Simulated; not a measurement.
**C: density, localisation and related maps**

C, 72 atoms, a = 14.77 Å, b = 14.77 Å, c = 16.00 Å, α = 90.00°, β = 90.00°, γ = 60.00°.

The calculation used DFT r2SCAN, scalar-relativistic, plane waves, PAW.

The density is the valence pseudo-density of a PAW calculation; it isn't the true density close to the nuclei.

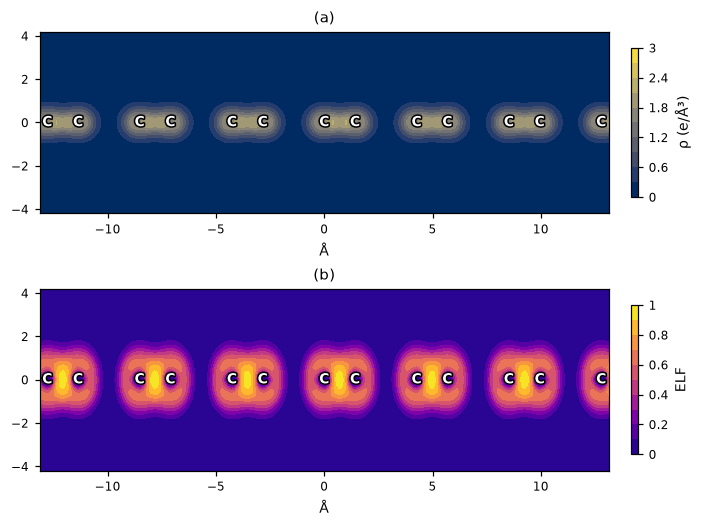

Figure 1. (a) valence pseudo-density; (b) ELF on the (11̄0) plane of the calculation cell, a cut from vacuum to vacuum.

What does the map show?

- The section cuts through C sites.
- C–C (1.42 Å): the density is about 2.1 e/Å³ at the midpoint; the ELF peaks at about 0.95 between the atoms.
- The density dies away to nearly zero in the vacuum.

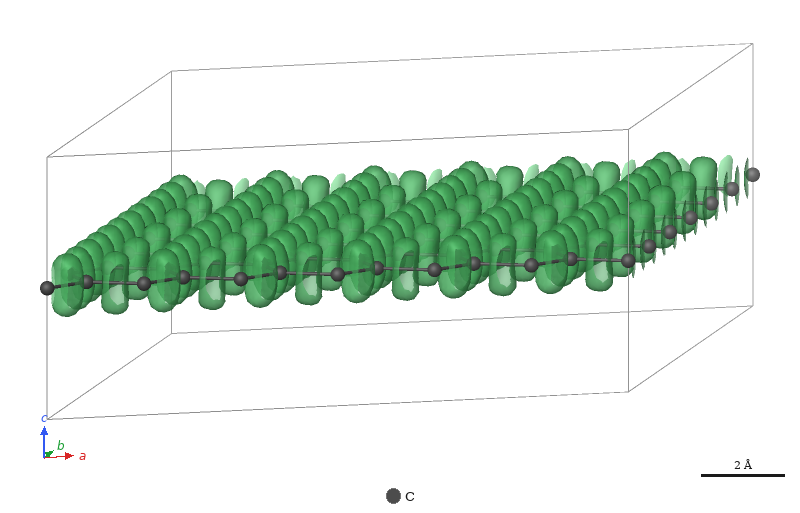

Figure 2. Isosurface of the ELF at 0.75 (green), seen slightly off an axis. Core shells and regions of very low density are left out. Sticks mark near contacts.

Describe the localisation domains.

The ELF exceeds this value in 108 regions between bonded C–C atoms, counted in one cell of 72 atoms. Counts are for one cell; the picture repeats the cell along the surface.

Metal or insulator at this level of theory?

It is gapless in this calculation (a metal or semimetal).

Time and hardware: the r2SCAN single point behind this (72 atoms in its input) took 5.2 min (wall time) on 8 threads of Intel Xeon Platinum 8488C (Sapphire Rapids), with a peak memory of 16 GiB. The command was `dft run input.yaml --threads 8 --pin off --max-ram 20480MiB --backend cpu --events-out ev --progress --plain --runs-dir out`. The host was shared with other jobs. The program was a development build.
